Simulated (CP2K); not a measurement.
# Core excitations of 1,3,4-thiadiazole

Aim: the absorption lines of gas-phase 1,3,4-thiadiazole (N K and S L₂,₃ edges), atom by atom, and how they depend on functional, basis and the core-level correction.

Main program and level: CP2K 2026.2; linear-response TDDFT with core-valence separation, all-electron GAPW.

**1. Set-up**

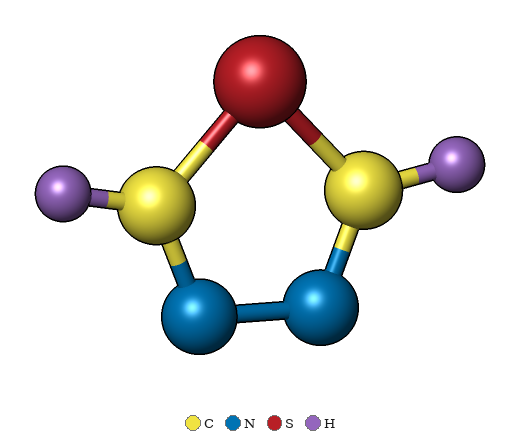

The starting structure, seen from a free direction (carbon yellow, nitrogen blue, sulfur red, hydrogen purple).

Bond lengths: C1–N2 1.316 Å, N2–N3 1.382 Å, N3–C4 1.316 Å, C1–S5 1.716 Å, C4–S5 1.716 Å, C1–H6 1.081 Å, C4–H7 1.081 Å. Angles: C1–N2–N3 111.9°, N2–C1–S5 114.7°, N2–C1–H6 122.6°, S5–C1–H6 122.8°, N2–N3–C4 111.9°, N3–C4–S5 114.7°, N3–C4–H7 122.6°, S5–C4–H7 122.8°, C1–S5–C4 87.0°.

**2. Geometry**

The start structure is a rough guess, built from the bonding pattern.

The input, run.inp:

```
&GLOBAL
  PROJECT mol
  RUN_TYPE GEO_OPT
  PRINT_LEVEL LOW
  PREFERRED_DIAG_LIBRARY SCALAPACK
&END GLOBAL
&MOTION
  &GEO_OPT
    OPTIMIZER BFGS
    MAX_ITER 60
    MAX_FORCE 6.0E-4
    MAX_DR 6.0E-3
    RMS_DR 3.0E-3
  &END GEO_OPT
&END MOTION
&FORCE_EVAL
  &DFT
    BASIS_SET_FILE_NAME BASIS_MOLOPT_UZH
    POTENTIAL_FILE_NAME POTENTIAL_UZH
    CHARGE 0
    &MGRID
      CUTOFF 320
      REL_CUTOFF 40
    &END MGRID
    &SCF
      EPS_SCF 1.0E-6
      MAX_SCF 60
    &END SCF
    &XC
      &XC_FUNCTIONAL PBE
      &END XC_FUNCTIONAL
    &END XC
  &END DFT
  &SUBSYS
    &CELL
      ABC 12 12 12
      PERIODIC XYZ
    &END CELL
    &TOPOLOGY
      &CENTER_COORDINATES
      &END CENTER_COORDINATES
    &END TOPOLOGY
    &COORD
      C     1.171400    0.141900   -0.122000
      N     0.755600   -0.931700    0.515100
      N    -0.623300   -0.982800    0.591400
      C    -1.184900    0.054500    0.008500
      S    -0.081100    1.174100   -0.678600
      H     2.219000    0.355000   -0.281100
      H    -2.256600    0.189000   -0.033300
    &END COORD
    &KIND C
      BASIS_SET TZV2P-MOLOPT-PBE-GTH-q4
      POTENTIAL GTH-PBE-q4
    &END KIND
    &KIND N
      BASIS_SET TZV2P-MOLOPT-PBE-GTH-q5
      POTENTIAL GTH-PBE-q5
    &END KIND
    &KIND S
      BASIS_SET TZV2P-MOLOPT-PBE-GTH-q6
      POTENTIAL GTH-PBE-q6
    &END KIND
    &KIND H
      BASIS_SET TZV2P-MOLOPT-PBE-GTH-q1
      POTENTIAL GTH-PBE-q1
    &END KIND
  &END SUBSYS
&END FORCE_EVAL
```

Run with:

```
$ OMP_NUM_THREADS=2 cp2k.psmp -i run.inp -o run.out
```

Numbers of over 12 decimals in the logs are rounded to 6 here.

The log of the run:

```text
 [... set-up and first SCF ...]
    15 DIIS/Diag.  0.28E-06    0.9     0.00000045       -42.6184031925 -3.80E-11
  *** SCF run converged in    15 steps ***
  Electronic density on regular grids:        -25.9999999999        0.0000000001
  Core density on regular grids:               25.9999999981       -0.0000000019
  Total charge density on r-space grids:       -0.0000000018
  Total charge density g-space grids:          -0.0000000018
  Overlap energy of the core charge distribution:               1.14278e-06
[...]
Total charge density on r-space grids:       -0.0000000017
  Total charge density g-space grids:          -0.0000000017
  Overlap energy of the core charge distribution:               1.03279e-06
  Self energy of the core charge distribution:               -103.343998
  Core Hamiltonian energy:                                     29.066131
  Hartree energy:                                              43.061002
  Exchange-correlation energy:                                -11.401974
  Total energy:                                               -42.618838
 ENERGY| Total FORCE_EVAL ( QS ) energy [hartree]            -42.618838
```

Run time: 3.9 min. Hardware: 2 threads of Arm Neoverse V2, shared host; peak memory 0.98 GiB.

The optimisation converged. Bond lengths (Å): C1–N2 1.313, C1–S5 1.727, N2–N3 1.367, N3–C4 1.313, C4–S5 1.727, C–H 1.087.

**3. N K edge, PBEh(45%), aug-cc-pVDZ**

One atom of each bonding pattern is excited: N2 (bonded to C and N), counted 2 times.

The input, run.inp:

```
&GLOBAL
  PROJECT mol
  RUN_TYPE ENERGY
  PRINT_LEVEL LOW
  PREFERRED_DIAG_LIBRARY SCALAPACK
&END GLOBAL
&FORCE_EVAL
  &DFT
    BASIS_SET_FILE_NAME EMSL_BASIS_SETS
    POTENTIAL_FILE_NAME POTENTIAL
    AUTO_BASIS RI_XAS MEDIUM
    CHARGE 0
    &MGRID
      CUTOFF 300
      REL_CUTOFF 50
      NGRIDS 5
    &END MGRID
    &QS
      METHOD GAPW
    &END QS
    &POISSON
      PERIODIC NONE
      PSOLVER WAVELET
    &END POISSON
    &SCF
      SCF_GUESS ATOMIC
      EPS_SCF 1.0E-07
      MAX_SCF 60
    &END SCF
    &XC
      &XC_FUNCTIONAL
        &HYB_GGA_XC_PBEH
          _BETA 0.45
        &END HYB_GGA_XC_PBEH
      &END XC_FUNCTIONAL
      &HF
        FRACTION 0.45
        &MEMORY
          MAX_MEMORY 3600
        &END MEMORY
      &END HF
    &END XC
    &XAS_TDP
      &DONOR_STATES
        DEFINE_EXCITED BY_INDEX
        ATOM_LIST 2
        STATE_TYPES 1s
        N_SEARCH 9
        LOCALIZE
      &END DONOR_STATES
      TAMM_DANCOFF T
      N_EXCITED 30
      GRID N 150 200
      &KERNEL
        RI_REGION 3
        &XC_FUNCTIONAL
          &HYB_GGA_XC_PBEH
            _BETA 0.45
          &END HYB_GGA_XC_PBEH
        &END XC_FUNCTIONAL
        &EXACT_EXCHANGE
          FRACTION 0.45
        &END EXACT_EXCHANGE
      &END KERNEL
    &END XAS_TDP
    &LOCALIZE
    &END LOCALIZE
  &END DFT
  &SUBSYS
    &CELL
      ABC 13 13 13
      PERIODIC NONE
    &END CELL
    &TOPOLOGY
      &CENTER_COORDINATES
      &END CENTER_COORDINATES
    &END TOPOLOGY
    &COORD
      C     1.168661    0.171043   -0.126681
      N     0.776235   -0.908013    0.510077
      N    -0.585067   -0.996974    0.594005
      C    -1.187427    0.016662    0.016077
      S    -0.118616    1.177503   -0.685119
      H     2.214917    0.417321   -0.289816
      H    -2.268703    0.122457   -0.018542
    &END COORD
    &KIND C
      BASIS_SET aug-cc-pVDZ
      POTENTIAL ALL
    &END KIND
    &KIND N
      BASIS_SET aug-cc-pVDZ
      POTENTIAL ALL
    &END KIND
    &KIND S
      BASIS_SET aug-cc-pVDZ
      POTENTIAL ALL
    &END KIND
    &KIND H
      BASIS_SET aug-cc-pVDZ
      POTENTIAL ALL
    &END KIND
  &END SUBSYS
&END FORCE_EVAL
```

The log of the run:

```text
[banner, memory and clock lines left out]
 [... set-up lines ...]
 [... banner ...]
 TOTAL NUMBERS AND MAXIMUM NUMBERS
  Total number of            - Atomic kinds:                                   4
                             - Atoms:                                          7
                             - Shell sets:                                    50
                             - Shells:                                        57
                             - Primitive Cartesian functions:                106
                             - Cartesian basis functions:                    147
                             - Spherical basis functions:                    137
  Maximum angular momentum of the orbital basis functions:                     2
 SCF PARAMETERS         Density guess:                                    ATOMIC
                        max_scf:                                              60
                        max_scf_history:                                       0
                        max_diis:                                              4
                        eps_scf:                                        1.00E-07
                        eps_scf_history:                                0.00E+00
                        eps_diis:                                       1.00E-01
                        eps_eigval:                                     1.00E-05
                        level_shift [a.u.]:                             0.000000
                        Mixing method:                           DIRECT_P_MIXING
                        No outer SCF
 Extrapolation method: initial_guess
 Number of electrons:                                                         44
 Number of occupied orbitals:                                                 22
 Number of molecular orbitals:                                                22
 Number of orbital functions:                                                137
 Number of independent orbital functions:                                    137
 SCF WAVEFUNCTION OPTIMIZATION
  Step     Update method      Time    Convergence         Total energy    Change
     1 P_Mix/Diag. 0.40E+00    8.3     0.48650042      -586.2043522594 -5.86E+02
     2 P_Mix/Diag. 0.40E+00    2.0     0.30983397      -585.4739073260  7.30E-01
     3 P_Mix/Diag. 0.40E+00    2.0     0.19472606      -585.1371965843  3.37E-01
     4 P_Mix/Diag. 0.40E+00    2.0     0.12101018      -584.9721314727  1.65E-01
     5 P_Mix/Diag. 0.40E+00    2.0     0.07307934      -584.8867578519  8.54E-02
     6 DIIS/Diag.  0.41E-02    2.0     0.04502066      -584.8406208276  4.61E-02
     7 DIIS/Diag.  0.88E-03    2.0     0.00157927      -584.7790961394  6.15E-02
     8 DIIS/Diag.  0.80E-03    2.0     0.00084975      -584.7791002411 -4.10E-06
     9 DIIS/Diag.  0.87E-03    2.0     0.00064190      -584.7790998447  3.96E-07
    10 DIIS/Diag.  0.13E-03    1.9     0.00011186      -584.7791014782 -1.63E-06
    11 DIIS/Diag.  0.26E-04    1.9     0.00002296      -584.7791015290 -5.08E-08
    12 DIIS/Diag.  0.13E-04    2.1     0.00000704      -584.7791015298 -8.21E-10
    13 DIIS/Diag.  0.42E-05    2.0     0.00000341      -584.7791015303 -4.22E-10
    14 DIIS/Diag.  0.16E-05    2.0     0.00000154      -584.7791015303 -4.15E-11
    15 DIIS/Diag.  0.33E-06    2.0     0.00000017      -584.7791015303 -1.01E-11
    16 DIIS/Diag.  0.57E-07    2.0     0.00000008      -584.7791015303  5.68E-13
  *** SCF run converged in    16 steps ***
  Electronic density on regular grids:        -29.6247367389       14.3752632611
  Core density on regular grids:               44.0000000000       -0.0000000000
  Hard and soft densities (Lebedev):         -152.0028237513     -137.6275604660
  Total Rho_soft + Rho1_hard - Rho1_soft      -44.0000000242
  Total charge density (r-space):              -0.0000000242
  Total Rho_soft + Rho0_soft (g-space):         0.0000001087
  Overlap energy of the core charge distribution:               3.50381e-06
  Self energy of the core charge distribution:               -328.589087
  Core Hamiltonian energy:                                   -257.139064
  Hartree energy:                                             103.695636
  Exchange-correlation energy:                                 -8.607359
  Hartree-Fock Exchange energy:                               -22.148140
  GAPW| Exc from hard and soft atomic rho1:                   -19.952259
  GAPW| local Eh = 1 center integrals:                        -52.038832
  Total energy:                                              -584.779102
  !===========================================================================!
  !                              XAS TDP                                      !
  !    Starting TDDFPT driven X-rays absorption spectroscopy calculations     !
  !===========================================================================!
  # Create and initialize the XAS_TDP environment
 LOCALIZE| The spread relative to a set of orbitals is computed
 LOCALIZE| Orbitals to be localized: Those with index between          1 and        9
 LOCALIZE| Spread defined by the Berry phase operator
 LOCALIZE| Optimal unitary transformation generated by Jacobi algorithm
  XAS_TDP| Reference calculation: Restricted Closed-Shell Kohn-Sham
  XAS_TDP| Tamm-Dancoff Approximation (TDA): On
  XAS_TDP| Transition Dipole Representation: VELOCITY
  XAS_TDP| EPS_PGF_XAS: 1.0E-05 (= EPS_PGF_ORB)
  XAS_TDP| EPS_FILTER: 1.0E-10
  XAS_TDP| Radial Grid(s) Info: Kind,  na,  nr
                                   N, 150, 200
  XAS_TDP| RI Region's Radius:  3.00 Ang
  XAS_TDP| XC Kernel Functional(s) used for the kernel:
 [... set-up lines ...]
  XAS_TDP| Exact Exchange Kernel: Yes
  EXACT_EXCHANGE| Scale: 0.450
  EXACT_EXCHANGE| Potential : Coulomb
  EXACT_EXCHANGE| EPS_SCREENING: 1.0E-08
  XAS_TDP| Overlap matrix occupation:  1.00
  # Localizing core orbitals for better identification
    Spread Functional     sum_in -w_i ln(|z_in|^2)    sum_in w_i(1-|z_in|^2)
                          sum_in w_i(1-|z_in|^2)/n
    Initial Spread (Berry) :                10.6376809870        9.9007214887
                                             1.1000801654
    Localization by iterative Jacobi rotation
    Localization  for spin   1 converged in   2705 iterations
    Spread Functional     sum_in -w_i ln(|z_in|^2)    sum_in w_i(1-|z_in|^2)
                          sum_in w_i(1-|z_in|^2)/n
    Total Spread (Berry) :                   1.1453882956        1.1433362291
                                             0.1270373588
  # Diagonalize localized MOs wrt the KS matrix in the subspace of each excited
    atom for better donor state identification.
  # Assign the relevant subset of the    9  lowest energy MOs to excited atoms
                    Associated    Associated        Distance to   MO spread (Ang^2)
  Spin  MO index    atom index     atom kind    MO center (Ang)   -w_i ln(|z_ij|^2)
     1         3             2             N          2.009E-04           1.984E-02
  # Integrating the xc kernel on the atomic grids ...
      Excited atom, natoms in RI_REGION:
                 2                    6
  # Computing the RI 3-center Coulomb integrals ...
  # Computing the RI 3-center Exchange integrals for batch    1(/   1) of 1 atoms of kind: N
  # Start of calculations for donor state of type 1s for atom   2 of kind N
    The following localized MO(s) have been associated with the donor state(s)
    based on the overlap with the components of a minimal STO basis:
                                             Spin   MO index     overlap(sum)
                                                1          3          0.99224
    The next best overlap for spin 1 is 0.00000 for MO with index    1
    Mulliken population analysis retricted to the associated MO(s) yields:
                                                  Spin  MO index     charge
                                                     1         3      0.992
    Calculations done:
    First singlet XAS excitation energy (eV):                395.636771
  !===========================================================================!
  !     End of TDDFPT driven X-rays absorption spectroscopy calculations      !
  !===========================================================================!
 ENERGY| Total FORCE_EVAL ( QS ) energy [hartree]           -584.779102
```

Elapsed: 44 s, on 2 threads; peak memory 1.5 GiB; 71 s of CPU time.

137 basis functions. The leading line of an atom is its first one with 35 % of the strongest within 2.5 eV of its lowest line over the strength cut. The first lines with a strength over 0.0015, states within 0.01 eV together:

| atom | energy (eV) | states | strength, one atom |
| --- | --- | --- | --- |
| N2 (bonded to C and N), 2 alike | 395.64 | 1 | 0.0533 |
|  | 398.43 | 1 | 0.0036 |
|  | 399.44 | 1 | 0.0135 |
|  | 400.87 | 1 | 0.0092 |
|  | 401.54 | 1 | 0.0027 |
|  | 401.64 | 1 | 0.0067 |
|  | 402.83 | 1 | 0.0063 |

On this uncorrected scale the thresholds (GW2X ionisation energy less its shift, from the run below) lie at N2 401.8 eV; lines above them are discretised continuum.

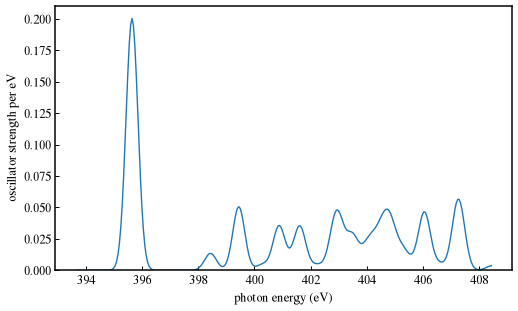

The N K spectrum of all atoms, Gaussian full width 0.5 eV.

**4. GW2X correction, N K edge**

Changed: GW2X switched on. The orbitals of the earlier run with this functional and basis are copied in, so most of the SCF is skipped.

run.inp, as its differences from that of step 3:

```diff
@@ -25,3 +25,3 @@
     &SCF
-      SCF_GUESS ATOMIC
+      SCF_GUESS RESTART
       EPS_SCF 1.0E-07
@@ -64,2 +64,4 @@
       &END KERNEL
+      &GW2X
+      &END GW2X
     &END XAS_TDP
```

The log of the run:

```text
 [... SCF ...]
 Total energy:                                              -584.779102
 [...]
  # Start of calculations for donor state of type 1s for atom   2 of kind N
    The following localized MO(s) have been associated with the donor state(s)
    based on the overlap with the components of a minimal STO basis:
                                             Spin   MO index     overlap(sum)
                                                1          3          0.99224
    The next best overlap for spin 1 is 0.00000 for MO with index    1
    Mulliken population analysis retricted to the associated MO(s) yields:
                                                  Spin  MO index     charge
                                                     1         3      0.992
    - GW2X correction for donor MO with spin  1 and MO index    3:
                             iteration                convergence (eV)
                                     1                       13.885225
                                     2                        4.016165
                                     3                        0.112931
                                     4                        0.000073
      Final GW2X shift for this donor MO (eV):   4.780264
    Calculations done:
    First singlet XAS excitation energy (eV):                400.417035
    Ionization potentials for XPS (GW2X):                    406.570591
  !===========================================================================!
  !     End of TDDFPT driven X-rays absorption spectroscopy calculations      !
  !===========================================================================!
 ENERGY| Total FORCE_EVAL ( QS ) energy [hartree]           -583.289432
```

Wall time 15 s (2 threads); peak memory 1.5 GiB; 24 s of CPU time.

The closing ENERGY line (-583.289 Ha) differs from the SCF total energy (-584.779 Ha); it is printed after the GW2X step and isn't used here.

Against PBEh(45%) in aug-cc-pVDZ, the leading line moves by +4.78 eV, to 400.42 eV.

| atom | GW2X shift (eV) | core ionisation energy (eV) | leading line (eV) | term value (eV) |
| --- | --- | --- | --- | --- |
| N2 | 4.78 | 406.57 | 400.42 | 6.15 |

**5. S L₂,₃ edge, PBEh(45%), aug-cc-pVDZ**

One atom of each bonding pattern is excited: S5 (bonded to 2 C).

run.inp, as its differences from that of step 4:

```diff
@@ -25,3 +25,3 @@
     &SCF
-      SCF_GUESS RESTART
+      SCF_GUESS ATOMIC
       EPS_SCF 1.0E-07
@@ -29,2 +29,7 @@
     &END SCF
+    &RELATIVISTIC
+      METHOD ZORA
+      ZORA_TYPE MP
+      TRANSFORMATION ATOM
+    &END RELATIVISTIC
     &XC
@@ -45,4 +50,4 @@
         DEFINE_EXCITED BY_INDEX
-        ATOM_LIST 2
-        STATE_TYPES 1s
+        ATOM_LIST 5
+        STATE_TYPES 2p
         N_SEARCH 9
@@ -51,4 +56,7 @@
       TAMM_DANCOFF T
-      N_EXCITED 30
-      GRID N 150 200
+      N_EXCITED 16
+      EXCITATIONS RCS_SINGLET
+      EXCITATIONS RCS_TRIPLET
+      SOC
+      GRID S 150 200
       &KERNEL
@@ -64,4 +72,2 @@
       &END KERNEL
-      &GW2X
-      &END GW2X
     &END XAS_TDP
```

The log of the run:

```text
 [... SCF ...]
 Total energy:                                              -586.433980
 [...]
  # Start of calculations for donor state of type 2p for atom   5 of kind S
    The following localized MO(s) have been associated with the donor state(s)
    based on the overlap with the components of a minimal STO basis:
                                             Spin   MO index     overlap(sum)
                                                1          7          1.44286
[...]
1         9      1.000
    Calculations done:
    First singlet XAS excitation energy (eV):                164.677439
    First triplet XAS excitation energy (eV):                164.387081
    First SOC XAS excitation energy (eV):                    164.079716
  !===========================================================================!
  !     End of TDDFPT driven X-rays absorption spectroscopy calculations      !
  !===========================================================================!
 ENERGY| Total FORCE_EVAL ( QS ) energy [hartree]           -586.433980
```

The job ended after 45 s (2 threads; peak memory 1.5 GiB; 73 s of CPU time).

137 basis functions. The leading line of an atom is its first one with 35 % of the strongest within 2.5 eV of its lowest line over the strength cut. The first lines with a strength over 0.0003, states within 0.01 eV together:

| atom | energy (eV) | states | strength, one atom |
| --- | --- | --- | --- |
| S5 (bonded to 2 C) | 164.46 | 1 | 0.0021 |
|  | 164.79 | 1 | 0.0019 |
|  | 165.37 | 2 | 0.0003 |
|  | 165.53 | 2 | 0.0016 |
|  | 165.92 | 1 | 0.0043 |
|  | 166.82 | 4 | 0.0012 |
|  | 166.84 | 1 | 0.0008 |

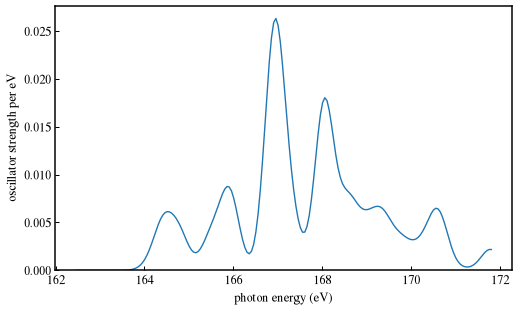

The S L₂,₃ spectrum of all atoms, Gaussian full width 0.5 eV.

(Part 1 of 3 ends here.)

[Banner, clock and machine lines of the logs are left out without a mark of their own.]

[Logs are printed without paths, hosts, clocks, repeated set-up lines and the standing remarks that a program may print on its own settings, such as how far it seeks lower states.]

[Hosts, paths, dates, database ids (printed as entryN), source tags and the programs' standing remarks are cut or masked in the printed files.]
